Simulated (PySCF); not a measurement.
# Charges calculation, with input and output: FeO

The run: charges calculation of FeO (P-6m2, 2 atoms in the cell). Method and program: Kohn-Sham DFT of a periodic cell in Gaussian orbitals, PBE, DFT+U, DZVP-MOLOPT-SR/GTH-PBE (PySCF 2.14.0).

The structure was built on a prototype by a generator; it need not be a known phase. The run did not end well. It belongs to a series of runs on one base structure; here: hubbard u = 4. Figures and captions count atoms from 1; the log counts them from 0 in places.

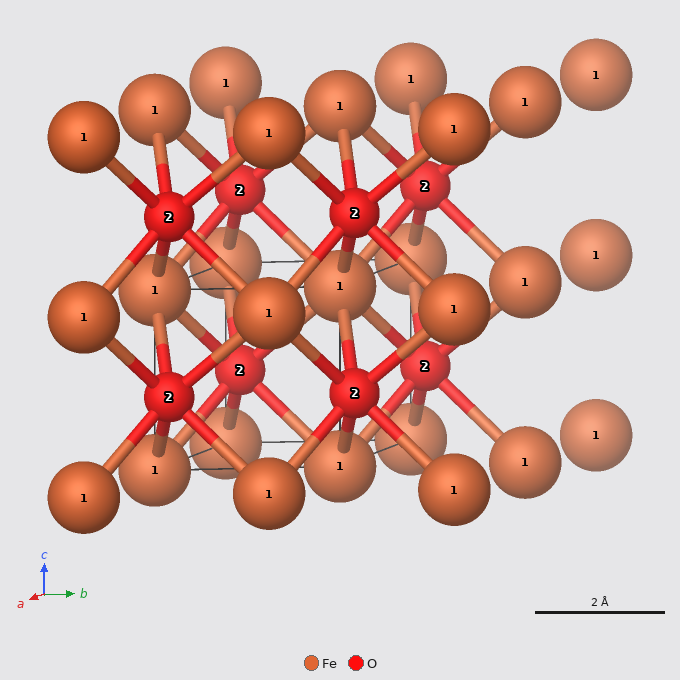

Figure 1. The structure (ball-and-stick view of the cell of the calculation, repeated 2 × 2 × 2, seen slightly off an axis; atoms are numbered from 1 in the order of the input). Near neighbours in the crystal (not all of them lie inside the picture): Fe has 6 O at 2.19 Å; O has 6 Fe at 2.19 Å.

Input:
```python
import json
import numpy as np
from pyscf.pbc import gto, scf, dft, df
from pyscf.pbc.tools import pyscf_ase
from ase.io import read

atoms = read('POSCAR')
cell = pyscf_ase.cell_from_ase(atoms)
cell.basis = {'Fe': 'DZVP-MOLOPT-SR-GTH-q16', 'O': 'DZVP-MOLOPT-SR-GTH-q6'}
cell.pseudo = {'Fe': 'GTH-PBE-q16', 'O': 'GTH-PBE-q6'}
cell.ke_cutoff = 311  # hartree
cell.exp_to_discard = 0.02
cell.precision = 1e-08
cell.max_memory = 5040  # MB
cell.verbose = 4
cell.build()

res = {}
kpts = cell.make_kpts([2, 2, 2])
mf = dft.KUKSpU(cell, kpts, xc='pbe', U_idx=['Fe 3d'], U_val=[4.0], minao_ref='MINAO')
mf = mf.multigrid_numint()
mf = mf.smearing(sigma=0.00183747, method='fermi')  # hartree
mf.conv_tol = 1e-07
mf.max_cycle = 60
mf.damp = 0.85
mf.diis_start_cycle = 12

# start: the atomic guess with the open shell of each site polarised
moments = [3.0, 0.0]
shells = ['d', 'p']
dm = mf.get_init_guess()
dm = dm[0] + dm[1]
pop = np.einsum('kij,kji->i', dm, mf.get_ovlp()).real / len(dm)
p = np.zeros(cell.nao)
for i in range(cell.natm):
    idx = [j for j, l in enumerate(cell.ao_labels(fmt=None)) if l[0] == i and l[2][-1] == shells[i]]
    p[idx] = np.clip(moments[i] / max(pop[idx].sum(), 0.1), -1, 1)
w = (p[:, None] + p) / 2
dm0 = np.array([dm * (1 + w) / 2, dm * (1 - w) / 2])

# first stage: moment held at 4 a cell, wide smearing
sigma, tol, cycles = mf.sigma, mf.conv_tol, mf.max_cycle
mf.nelec = (13 * 8, 9 * 8)
mf.fix_spin, mf.sigma, mf.conv_tol, mf.max_cycle = True, 0.01, 1e-4, 20
mf.kernel(dm0)
dm0 = mf.make_rdm1()
mf.fix_spin, mf.sigma, mf.conv_tol, mf.max_cycle = False, sigma, tol, cycles

mf.kernel(dm0)
res.update(converged=bool(mf.converged), e_tot=mf.e_tot, nelec=cell.nelectron, nao=cell.nao, mesh=list(map(int, cell.mesh)), a=cell.lattice_vectors().tolist(), coords=cell.atom_coords().tolist(),
           mo_energy=[[x.tolist() for x in s] for s in mf.mo_energy], mo_occ=[[x.tolist() for x in s] for s in mf.mo_occ])
res.update(e_free=mf.e_free, e_zero=mf.e_zero)
res.update(kpts=cell.get_scaled_kpts(kpts).tolist())
res['parts'] = {k: float(np.real(v)) for k, v in mf.scf_summary.items() if np.isscalar(v)}
json.dump(res, open('results.json', 'w'))
if not mf.converged:
    raise SystemExit('SCF not converged')

print('levels (eV)')
for i, kp in enumerate(res['kpts'][:40]):
    for s in (0, 1):
        print('k %7.4f %7.4f %7.4f %s ' % (*kp, 'ud'[s]), ' '.join('%.3f' % (x * 27.211386) for x in res['mo_energy'][s][i][:19]))

# Mulliken populations
dm, s = np.asarray(mf.make_rdm1()), np.asarray(mf.get_ovlp())
sites = cell.aoslice_by_atom()[:, 2:]
pop = np.einsum('skij,kji->si', dm, s).real / len(kpts)
res['moments'] = [(pop[0] - pop[1])[a0:a1].sum() for a0, a1 in sites]
tot = pop[0] + pop[1]
res['mulliken'] = [cell.atom_charge(i) - tot[a0:a1].sum() for i, (a0, a1) in enumerate(sites)]
print('Mulliken charges', np.round(res['mulliken'], 5))
print('Mulliken moments', np.round(res['moments'], 5))
res['meta_lowdin'] = mf.mulliken_meta()[1].tolist()
res['done'] = True
json.dump(res, open('results.json', 'w'))
```

File POSCAR:
```
FeO
1.0
    2.9029055100      0.0000000000      0.0000000000
   -1.4514527500      2.5139899200      0.0000000000
    0.0000000000      0.0000000000      2.8330919500
Fe O
1 1
Direct
    0.0000000000      0.0000000000      0.0000000000
    0.6666666667      0.3333333333      0.5000000000
```

Run on 4 threads of AMD EPYC (Zen 3), 189 GiB of memory available, shared host.

Launch command:
```bash
OMP_NUM_THREADS=4 python -u run.py > log
```

What the program printed:
```
Discarded 0 diffused primitive functions, 0 contracted functions

PySCF version 2.14.0

[INPUT] verbose = 4
[INPUT] num. atoms = 2
[INPUT] num. electrons = 22
[INPUT] charge = 0
[INPUT] spin (= nelec alpha-beta = 2S) = 0
[INPUT] symmetry False subgroup None
[INPUT] Mole.unit = angstrom
[INPUT] Symbol           X                Y                Z      unit          X                Y                Z       unit  Magmom
[INPUT]  1 Fe     0.000000000000   0.000000000000   0.000000000000 AA    0.000000000000   0.000000000000   0.000000000000 Bohr   0.0
[INPUT]  2 O      1.451452756812   0.837996639916   1.416545975000 AA    2.742848193119   1.583584142747   2.676883935605 Bohr   0.0

nuclear repulsion = -93.6202694585248
number of shells = 7
number of NR pGTOs = 141
number of NR cGTOs = 39
basis = {'Fe': 'DZVP-MOLOPT-SR-GTH-q16', 'O': 'DZVP-MOLOPT-SR-GTH-q6'}
ecp = {}
lattice vectors  a1 [5.485696379, 0.000000000, 0.000000000]
                 a2 [-2.742848180, 4.750752429, 0.000000000]
                 a3 [0.000000000, 0.000000000, 5.353767871]
dimension = 3
low_dim_ft_type = None
Cell volume = 139.526
exp_to_discard = 0.02
rcut = 26.065511628493145 (nimgs = [6 6 5])
precision = 1e-08
pseudo = {'Fe': 'GTH-PBE-q16', 'O': 'GTH-PBE-q6'}
ke_cutoff = 311
    = [45 45 45] mesh (91125 PWs)

******** <class 'pyscf.pbc.scf.smearing.SmearingKUKSpU'> ********
method = SmearingKUKSpU
initial guess = minao
damping factor = 0.85
level_shift factor = 0
DIIS = <class 'pyscf.scf.diis.CDIIS'>
diis_start_cycle = 12
diis_space = 8
diis_damp = 0
SCF conv_tol = 0.0001
SCF conv_tol_grad = None
SCF max_cycles = 20
direct_scf = True
direct_scf_tol = 1e-13

******** PBC SCF flags ********
N kpts = 8
Exchange divergence treatment (exxdiv) = ewald
    madelung (= occupied orbital energy shift) = 0.2755497184133677
    Total energy shift due to Ewald probe charge = -1/2 * Nelec*madelung = -3.03104690255
Smearing method = fermi
DF object = <pyscf.pbc.df.fft.FFTDF object>
number of electrons per cell  alpha = 104 beta = 72
XC functionals = pbe
small_rho_cutoff = 0
Uniform grid, mesh = [45 45 45]
Discarded 0 diffused primitive functions, 0 contracted functions
-------------------------------------------------------------------------------
U indices and values:
 10-14 [4 eV] ==> 0 Fe 3dxy  0 Fe 3dyz  0 Fe 3dz^2 0 Fe 3dxz  0 Fe 3dx2-y2
-------------------------------------------------------------------------------
Set gradient conv threshold to 0.01
nelec by numeric integration = [12.50270554  9.50270554]
Discarded 0 diffused primitive functions, 0 contracted functions
-------------------------------------------------------------------------------
local rdm1 of atom 0 Fe 3d:
spin 0
      3dxy     3dyz    3dz^2     3dxz  3dx2-y2
[[ 1.08596 -0.       0.       0.      -0.     ]
 [-0.       1.08512 -0.       0.      -0.     ]
 [ 0.      -0.       1.08569 -0.      -0.     ]
 [ 0.       0.      -0.       1.08512  0.     ]
 [-0.      -0.      -0.       0.       1.08596]]
spin 1
      3dxy     3dyz    3dz^2     3dxz  3dx2-y2
[[ 0.49536 -0.       0.       0.      -0.     ]
 [-0.       0.4966  -0.       0.      -0.     ]
 [ 0.      -0.       0.49478  0.      -0.     ]
 [ 0.       0.       0.       0.4966   0.     ]
 [-0.      -0.      -0.       0.       0.49536]]
-------------------------------------------------------------------------------
init E= -138.934347482838
    sigma = 0.01  Optimized mu_alpha = 0.835007827616  entropy = 1.14444456817
    sigma = 0.01  Optimized mu_beta  = 0.703154776464  entropy = 1.14444456817
nelec by numeric integration = [13.  9.]
Discarded 0 diffused primitive functions, 0 contracted functions
-------------------------------------------------------------------------------
local rdm1 of atom 0 Fe 3d:
spin 0
      3dxy     3dyz    3dz^2     3dxz  3dx2-y2
[[ 0.62664  0.       0.      -0.       0.     ]
 [ 0.       0.90188  0.       0.       0.     ]
 [ 0.       0.       0.49579 -0.      -0.     ]
 [-0.       0.      -0.       0.90188  0.     ]
 [ 0.       0.      -0.       0.       0.62664]]
spin 1
      3dxy     3dyz    3dz^2     3dxz  3dx2-y2
[[ 0.12416 -0.      -0.      -0.      -0.     ]
 [-0.       0.01952  0.       0.      -0.     ]
 [-0.       0.       0.1099   0.       0.     ]
 [-0.       0.       0.       0.01952 -0.     ]
 [-0.      -0.       0.      -0.       0.12416]]
-------------------------------------------------------------------------------
    Total E(T) = -135.649558347676  Free energy = -135.661002793358  E0 = -135.655280570517
cycle= 1 E= -135.649558347676  delta_E= 3.28  |g|= 15.8  |ddm|= 8.52
    sigma = 0.01  Optimized mu_alpha = 0.623153833961  entropy = 0.51786555845
    sigma = 0.01  Optimized mu_beta  = 0.636877087898  entropy = 0.51786555845
nelec by numeric integration = [13.  9.]
Discarded 0 diffused primitive functions, 0 contracted functions
-------------------------------------------------------------------------------
local rdm1 of atom 0 Fe 3d:
spin 0
      3dxy     3dyz    3dz^2     3dxz  3dx2-y2
[[ 0.92939  0.       0.      -0.       0.     ]
 [ 0.       0.97828  0.      -0.       0.     ]
 [ 0.       0.       0.8754  -0.      -0.     ]
 [-0.      -0.      -0.       0.97828  0.     ]
 [ 0.       0.      -0.       0.       0.92939]]
spin 1
      3dxy     3dyz    3dz^2     3dxz  3dx2-y2
[[ 0.20825 -0.      -0.      -0.       0.     ]
 [-0.       0.04677  0.       0.      -0.     ]
 [-0.       0.       0.27018 -0.       0.     ]
 [-0.       0.      -0.       0.04677 -0.     ]
 [ 0.      -0.       0.      -0.       0.20825]]
-------------------------------------------------------------------------------
    Total E(T) = -138.80772254505  Free energy = -138.812901200635  E0 = -138.810311872842
cycle= 2 E= -138.80772254505  delta_E= -3.16  |g|= 6.73  |ddm|=  6.1
    sigma = 0.01  Optimized mu_alpha = 0.529609964671  entropy = 0.637172408014
    sigma = 0.01  Optimized mu_beta  = 0.573144489369  entropy = 0.637172408014
nelec by numeric integration = [13.  9.]
Discarded 0 diffused primitive functions, 0 contracted functions
-------------------------------------------------------------------------------
local rdm1 of atom 0 Fe 3d:
spin 0
      3dxy     3dyz    3dz^2     3dxz  3dx2-y2
[[ 0.97795  0.       0.      -0.       0.     ]
 [ 0.       0.96776  0.      -0.       0.     ]
 [ 0.       0.       0.98027 -0.      -0.     ]
 [-0.      -0.      -0.       0.96776  0.     ]
 [ 0.       0.      -0.       0.       0.97795]]
spin 1
      3dxy     3dyz    3dz^2     3dxz  3dx2-y2
[[ 0.26602 -0.      -0.      -0.       0.     ]
 [-0.       0.08466  0.       0.      -0.     ]
 [-0.       0.       0.314   -0.       0.     ]
 [-0.       0.      -0.       0.08466 -0.     ]
 [ 0.      -0.       0.      -0.       0.26602]]
-------------------------------------------------------------------------------
    Total E(T) = -139.379332837189  Free energy = -139.385704561269  E0 = -139.382518699229
cycle= 3 E= -139.379332837189  delta_E= -0.572  |g|= 3.06  |ddm|=  1.9
    sigma = 0.01  Optimized mu_alpha = 0.510919842702  entropy = 0.700389387235
    sigma = 0.01  Optimized mu_beta  = 0.540750705583  entropy = 0.700389387235
nelec by numeric integration = [13.  9.]
Discarded 0 diffused primitive functions, 0 contracted functions
-------------------------------------------------------------------------------
local rdm1 of atom 0 Fe 3d:
spin 0
      3dxy     3dyz    3dz^2     3dxz  3dx2-y2
[[ 0.98775  0.       0.      -0.       0.     ]
 [ 0.       0.98371  0.      -0.       0.     ]
 [ 0.       0.       0.99127 -0.      -0.     ]
 [-0.      -0.      -0.       0.98371  0.     ]
 [ 0.       0.      -0.       0.       0.98775]]
spin 1
      3dxy     3dyz    3dz^2     3dxz  3dx2-y2
[[ 0.31335 -0.      -0.      -0.       0.     ]
 [-0.       0.11845  0.       0.      -0.     ]
 [-0.       0.       0.33563 -0.       0.     ]
 [-0.       0.      -0.       0.11845 -0.     ]
 [ 0.      -0.       0.      -0.       0.31335]]
-------------------------------------------------------------------------------
    Total E(T) = -139.508806234215  Free energy = -139.515810128087  E0 = -139.512308181151
cycle= 4 E= -139.508806234215  delta_E= -0.129  |g|= 1.23  |ddm|=  1.4
    sigma = 0.01  Optimized mu_alpha = 0.50368193964  entropy = 0.645773076362
    sigma = 0.01  Optimized mu_beta  = 0.523274098687  entropy = 0.645773076362
nelec by numeric integration = [13.  9.]
Discarded 0 diffused primitive functions, 0 contracted functions
-------------------------------------------------------------------------------
local rdm1 of atom 0 Fe 3d:
spin 0
      3dxy     3dyz    3dz^2     3dxz  3dx2-y2
[[ 0.99057  0.       0.      -0.       0.     ]
 [ 0.       0.98891  0.      -0.       0.     ]
 [ 0.       0.       0.99345 -0.      -0.     ]
 [-0.      -0.      -0.       0.98891  0.     ]
 [ 0.       0.      -0.       0.       0.99057]]
spin 1
      3dxy     3dyz    3dz^2     3dxz  3dx2-y2
[[ 0.33299 -0.      -0.      -0.       0.     ]
 [-0.       0.13305  0.       0.      -0.     ]
 [-0.       0.       0.34561 -0.       0.     ]
 [-0.       0.      -0.       0.13305 -0.     ]
 [ 0.      -0.       0.      -0.       0.33299]]
-------------------------------------------------------------------------------
    Total E(T) = -139.531679672893  Free energy = -139.538137403657  E0 = -139.534908538275
cycle= 5 E= -139.531679672893  delta_E= -0.0229  |g|= 0.521  |ddm|= 0.555
    sigma = 0.01  Optimized mu_alpha = 0.498909502374  entropy = 0.589632062303
    sigma = 0.01  Optimized mu_beta  = 0.513579213818  entropy = 0.589632062303
nelec by numeric integration = [13.  9.]
Discarded 0 diffused primitive functions, 0 contracted functions
-------------------------------------------------------------------------------
local rdm1 of atom 0 Fe 3d:
spin 0
      3dxy     3dyz    3dz^2     3dxz  3dx2-y2
[[ 0.99169  0.       0.      -0.       0.     ]
 [ 0.       0.99098  0.      -0.       0.     ]
 [ 0.       0.       0.99425 -0.      -0.     ]
 [-0.      -0.      -0.       0.99098  0.     ]
 [ 0.       0.      -0.       0.       0.99169]]
spin 1
      3dxy     3dyz    3dz^2     3dxz  3dx2-y2
[[ 0.34016 -0.      -0.      -0.       0.     ]
 [-0.       0.13679  0.       0.      -0.     ]
 [-0.       0.       0.34972 -0.       0.     ]
 [-0.       0.      -0.       0.13679 -0.     ]
 [ 0.      -0.       0.      -0.       0.34016]]
-------------------------------------------------------------------------------
    Total E(T) = -139.53693777186  Free energy = -139.542834092483  E0 = -139.539885932172
cycle= 6 E= -139.53693777186  delta_E= -0.00526  |g|= 0.275  |ddm|= 0.237
    sigma = 0.01  Optimized mu_alpha = 0.495540922912  entropy = 0.548034912709
    sigma = 0.01  Optimized mu_beta  = 0.507436827462  entropy = 0.548034912709
nelec by numeric integration = [13.  9.]
Discarded 0 diffused primitive functions, 0 contracted functions
-------------------------------------------------------------------------------
local rdm1 of atom 0 Fe 3d:
spin 0
      3dxy     3dyz    3dz^2     3dxz  3dx2-y2
[[ 0.99224  0.       0.      -0.       0.     ]
 [ 0.       0.99207  0.      -0.       0.     ]
 [ 0.       0.       0.99462 -0.      -0.     ]
 [-0.      -0.      -0.       0.99207  0.     ]
 [ 0.       0.      -0.       0.       0.99224]]
spin 1
      3dxy     3dyz    3dz^2     3dxz  3dx2-y2
[[ 0.34291 -0.      -0.      -0.       0.     ]
 [-0.       0.13696  0.       0.      -0.     ]
 [-0.       0.       0.352   -0.       0.     ]
 [-0.       0.      -0.       0.13696 -0.     ]
 [ 0.      -0.       0.      -0.       0.34291]]
-------------------------------------------------------------------------------
    Total E(T) = -139.538922798826  Free energy = -139.544403147954  E0 = -139.54166297339
cycle= 7 E= -139.538922798826  delta_E= -0.00199  |g|= 0.177  |ddm|= 0.141
    sigma = 0.01  Optimized mu_alpha = 0.4931879282  entropy = 0.519340016904
    sigma = 0.01  Optimized mu_beta  = 0.503022935888  entropy = 0.519340016904
nelec by numeric integration = [13.  9.]
Discarded 0 diffused primitive functions, 0 contracted functions
-------------------------------------------------------------------------------
local rdm1 of atom 0 Fe 3d:
spin 0
      3dxy     3dyz    3dz^2     3dxz  3dx2-y2
[[ 0.99256  0.       0.      -0.       0.     ]
 [ 0.       0.99274  0.      -0.       0.     ]
 [ 0.       0.       0.99482 -0.      -0.     ]
 [-0.      -0.      -0.       0.99274  0.     ]
 [ 0.       0.      -0.       0.       0.99256]]
spin 1
      3dxy     3dyz    3dz^2     3dxz  3dx2-y2
[[ 0.34387 -0.      -0.      -0.       0.     ]
 [-0.       0.1362   0.       0.      -0.     ]
 [-0.       0.       0.35372 -0.       0.     ]
 [-0.       0.      -0.       0.1362  -0.     ]
 [ 0.      -0.       0.      -0.       0.34387]]
-------------------------------------------------------------------------------
    Total E(T) = -139.539915175343  Free energy = -139.545108575512  E0 = -139.542511875428
cycle= 8 E= -139.539915175343  delta_E= -0.000992  |g|= 0.131  |ddm|= 0.0942
    sigma = 0.01  Optimized mu_alpha = 0.491547819845  entropy = 0.499867497572
    sigma = 0.01  Optimized mu_beta  = 0.499615934814  entropy = 0.499867497572
nelec by numeric integration = [13.  9.]
Discarded 0 diffused primitive functions, 0 contracted functions
-------------------------------------------------------------------------------
local rdm1 of atom 0 Fe 3d:
spin 0
      3dxy     3dyz    3dz^2     3dxz  3dx2-y2
[[ 0.99276  0.       0.      -0.       0.     ]
 [ 0.       0.99319  0.      -0.       0.     ]
 [ 0.       0.       0.99495 -0.      -0.     ]
 [-0.      -0.      -0.       0.99319  0.     ]
 [ 0.       0.      -0.       0.       0.99276]]
spin 1
      3dxy     3dyz    3dz^2     3dxz  3dx2-y2
[[ 0.34404 -0.      -0.      -0.       0.     ]
 [-0.       0.1353   0.       0.      -0.     ]
 [-0.       0.       0.3552  -0.       0.     ]
 [-0.       0.      -0.       0.1353  -0.     ]
 [ 0.      -0.       0.      -0.       0.34404]]
-------------------------------------------------------------------------------
    Total E(T) = -139.540482059415  Free energy = -139.545480734391  E0 = -139.542981396903
cycle= 9 E= -139.540482059415  delta_E= -0.000567  |g|= 0.105  |ddm|= 0.0665
    sigma = 0.01  Optimized mu_alpha = 0.490393709996  entropy = 0.48648818262
    sigma = 0.01  Optimized mu_beta  = 0.49689119471  entropy = 0.48648818262
nelec by numeric integration = [13.  9.]
Discarded 0 diffused primitive functions, 0 contracted functions
-------------------------------------------------------------------------------
local rdm1 of atom 0 Fe 3d:
spin 0
      3dxy     3dyz    3dz^2     3dxz  3dx2-y2
[[ 0.99289  0.       0.      -0.       0.     ]
 [ 0.       0.9935   0.      -0.       0.     ]
 [ 0.       0.       0.99504 -0.      -0.     ]
 [-0.      -0.      -0.       0.9935   0.     ]
 [ 0.       0.      -0.       0.       0.99289]]
spin 1
      3dxy     3dyz    3dz^2     3dxz  3dx2-y2
[[ 0.34384 -0.      -0.      -0.       0.     ]
 [-0.       0.13448  0.       0.      -0.     ]
 [-0.       0.       0.35653 -0.       0.     ]
 [-0.       0.      -0.       0.13448 -0.     ]
 [ 0.      -0.       0.      -0.       0.34384]]
-------------------------------------------------------------------------------
    Total E(T) = -139.540835825659  Free energy = -139.545700707485  E0 = -139.543268266572
cycle= 10 E= -139.540835825659  delta_E= -0.000354  |g|= 0.0877  |ddm|= 0.049
```

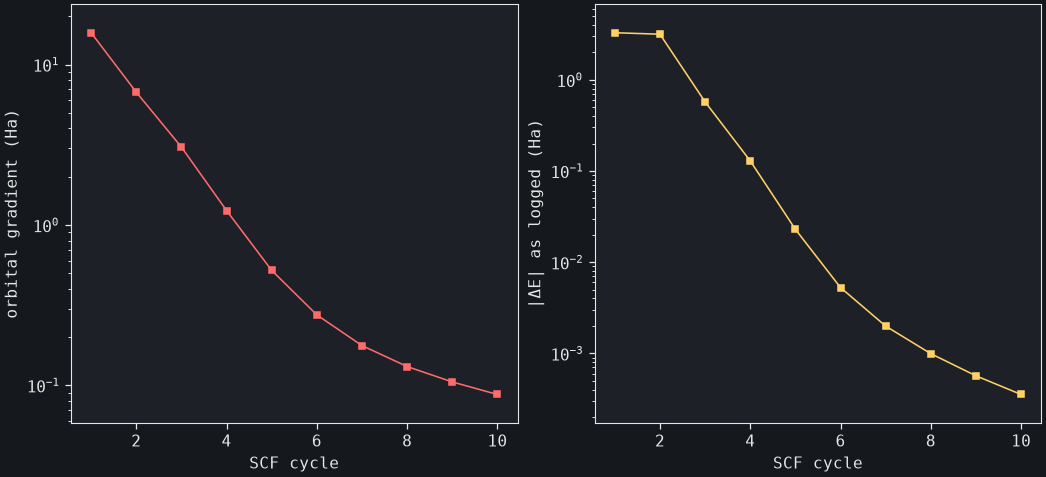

Figure 2. Convergence of the self-consistent field: orbital gradient and size of the energy change against the SCF cycle. The run ended after 10 cycles.

```
    sigma = 0.01  Optimized mu_alpha = 0.48956777481  entropy = 0.477048639931
    sigma = 0.01  Optimized mu_beta  = 0.494670330352  entropy = 0.477048639931
```

What the run reported:

| quantity | value |
| --- | --- |
| outcome | stopped at the time limit |
| space group (tolerance 0.01 Å) | P-6m2 (187) |
| wall time | 18 min (CPU time 68 min) |
| peak memory | 0.61 GiB |

What went wrong:

The run was cut off by its time limit, so the output is incomplete. Points of doubt noted for this run: coarse mesh.
